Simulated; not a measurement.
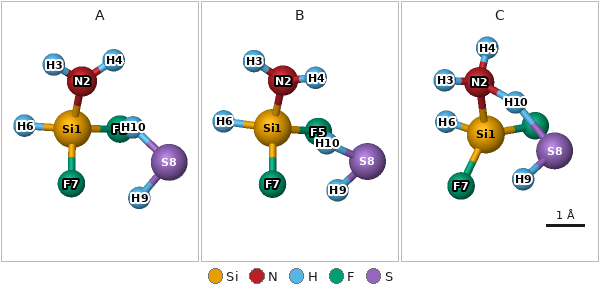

3 geometries from a converged minimum-energy path of SiNH₅SF₂, made up of SiNH3F2 and H₂S, shuffled. The picture is a ball-and-stick view, seen from a free direction.

These are results of RKS PBE-D4/def2-SVP, not measurements. Set-up: 7 movable images; climbing image; force threshold 0.05 eV/Å; iteration limit 60; starting path through a guess of the saddle point.

Q: Which of them lies highest in energy?

A: C. In order along the path, whose images run from 0 to 8: B (image 1, +4.6 kJ/mol), A (image 2, +11.4 kJ/mol), C (image 4, +94.9 kJ/mol). Breaking: S8–H10 (1.36 → 1.67 at the top → 3.30 Å), Si1–N2 (1.70 → 1.86 at the top → 2.25 Å). Forming: N2–H10 (3.48 → 1.31 at the top → 1.03 Å), Si1–S8 (4.09 → 2.67 at the top → 2.16 Å).

Limits of the set-up: the start holds two separate molecules, 2.2 Å apart at their closest, whose relative position is a soft coordinate.

Wall times: PBE-D4/def2-SVP vibrational analysis, 30 s; PBE-D4/def2-SVP path search (10 atoms), 2 min. They ran on 2 threads of AMD EPYC 9R45 (Zen 5). The times give a sense of scale, and aren't a controlled comparison. The hosts were shared, and the program was a development build.
